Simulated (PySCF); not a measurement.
**NMR shielding calculation of C₂H₄O₄S**

The run: NMR shielding calculation of C₂H₄O₄S (ethylene sulfate). Method and program: GIAO PBE0/pcSseg-1 NMR shielding, non-relativistic, IEF-PCM dichloromethane (PySCF 2.14.0).

The geometry comes from this level: GFN2-xTB, MD frame at 7933.5 fs, 300 K. Figures and captions count atoms from 1; the log counts them from 0 in places.

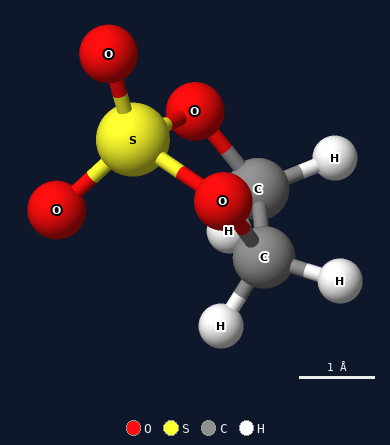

**Figure 1.** The input geometry (ball-and-stick view, seen at a tilt). Bond lengths as drawn: C–C 1.51 Å, C–H 1.09 to 1.15 Å, C–O 1.37 to 1.41 Å and O–S 1.40 to 1.60 Å.

Input file:
```
{"job": {"kind": "nmr", "xc": "PBE0", "basis": "pcSseg-1", "pop": false, "solvent": "dichloromethane"}, "charge": 0, "multiplicity": 1}
O     -2.766951     1.169311    -2.858352
S     -2.023745     2.102901    -3.641793
O     -2.576787     2.630648    -4.810112
O     -1.486564     3.228358    -2.647135
C     -0.522289     2.580065    -1.843541
C      0.187422     1.623957    -2.769600
O     -0.568767     1.519694    -3.910897
H      0.127028     3.334989    -1.386053
H     -1.016166     2.067713    -1.019649
H      1.253317     1.966237    -3.039280
H      0.302114     0.637661    -2.282811
```

The first line tells a small driver script what to run in PySCF; the rest is the geometry in Å.

Run as:
```bash
OMP_NUM_THREADS=1 python <driver script> task.json out
```

Output:
```
coarse grid: 10624 points
cycle   1  E = -776.6808989186  dE =  2.309e+00  |g| = 1.225e+00  |ddm| = 3.416e+00
cycle   2  E = -776.3096351110  dE =  3.713e-01  |g| = 1.917e+00  |ddm| = 1.981e+00
cycle   3  E = -776.9285977973  dE = -6.190e-01  |g| = 1.851e-01  |ddm| = 1.308e+00
cycle   4  E = -776.9336991570  dE = -5.101e-03  |g| = 7.760e-02  |ddm| = 1.592e-01
cycle   5  E = -776.9346762702  dE = -9.771e-04  |g| = 1.036e-02  |ddm| = 4.423e-02
cycle   6  E = -776.9346945106  dE = -1.824e-05  |g| = 4.555e-03  |ddm| = 1.014e-02
cycle   7  E = -776.9346977518  dE = -3.241e-06  |g| = 1.549e-03  |ddm| = 3.371e-03
final grid: 100488 points
cycle   8  E = -777.0204410887  dE = -2.091e-05  |g| = 1.208e-02  |ddm| = 1.985e-02
cycle   9  E = -777.0204221779  dE =  1.891e-05  |g| = 1.589e-02  |ddm| = 1.529e-02
cycle  10  E = -777.0204654576  dE = -4.328e-05  |g| = 1.879e-03  |ddm| = 9.152e-03
cycle  11  E = -777.0204660511  dE = -5.935e-07  |g| = 4.040e-04  |ddm| = 1.417e-03
cycle  12  E = -777.0204660775  dE = -2.644e-08  |g| = 1.079e-04  |ddm| = 3.017e-04
cycle  13  E = -777.0204660796  dE = -2.035e-09  |g| = 2.800e-05  |ddm| = 8.964e-05
cycle  14  E = -777.0204660797  dE = -1.435e-10  |g| = 1.064e-05  |ddm| = 2.378e-05
```

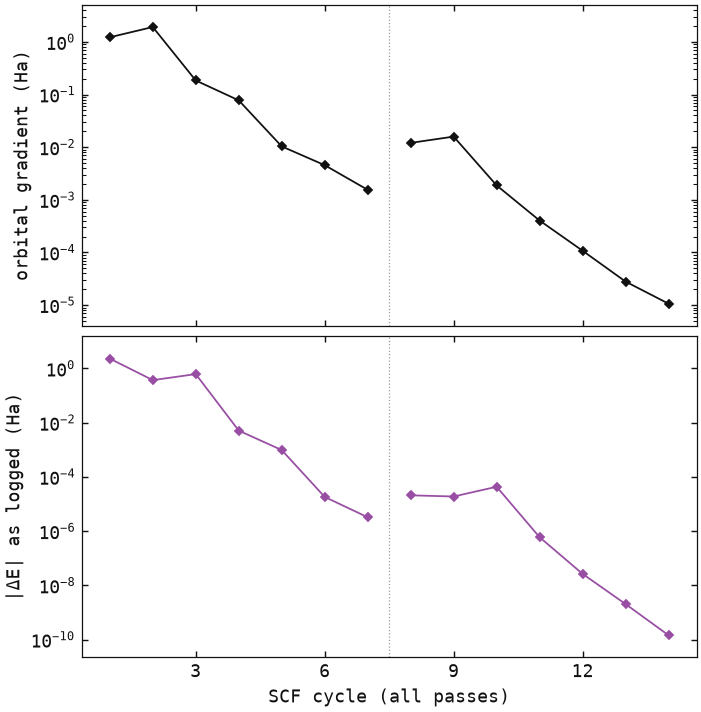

**Figure 2.** Convergence of the self-consistent field: orbital gradient and size of the energy change against the SCF cycle. The dotted line marks the change from a coarse to the final integration grid. The first 7 cycles use a coarse grid, the final grid takes over at cycle 8, and the field converges after 14 cycles in all.

```
converged SCF energy = -777.0204660797

GIAO shielding tensors (ppm)
atom      isotropic    diamagn.    paramagn.     s11        s22        s33       span
  0 O      120.549     406.331    -285.781     74.361    123.688    163.599     89.238
  1 S      176.508    1052.943    -876.436     72.260    113.966    343.297    271.038
  2 O      146.938     385.888    -238.951     99.333    130.301    211.179    111.846
  3 O      168.383     396.652    -228.270     33.503    161.240    310.405    276.901
  4 C      123.786     257.792    -134.005     96.206    103.523    171.629     75.423
  5 C      126.037     256.038    -130.002    101.165    108.834    168.111     66.946
  6 O      179.735     395.033    -215.298     44.687    160.647    333.872    289.185
  7 H       26.696      31.141      -4.445     23.172     24.174     32.742      9.569
  8 H       27.201      37.236     -10.035     23.921     24.673     33.009      9.088
  9 H       25.849      28.883      -3.034     21.276     23.512     32.758     11.483
 10 H       26.908      36.443      -9.534     23.491     24.299     32.936      9.445
```

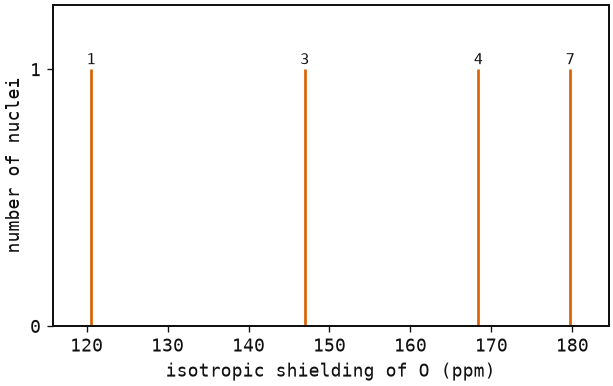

**Figure 3.** Isotropic shieldings of the oxygen nuclei in this fixed geometry, labelled by atom number; shielding grows to the right, so chemical shift grows to the left. The least shielded is O1 (120.5 ppm), the most shielded O7 (179.7 ppm).

Key numbers:

```csv
quantity,value
outcome,converged
total energy,−777.020466 hartree
HOMO,−8.69 eV
LUMO,1.02 eV
dipole moment,6.32 D
"isotropic shielding, O",120.5 to 179.7 ppm
"isotropic shielding, S",176.5 ppm
"isotropic shielding, C",123.8 to 126.0 ppm
"isotropic shielding, H",25.8 to 27.2 ppm
hardware,"1 CPU thread, shared host"
wall time,21 s
peak memory,0.79 GiB
```

Hardware: one thread of Arm Neoverse N1. The machine was shared with other jobs.
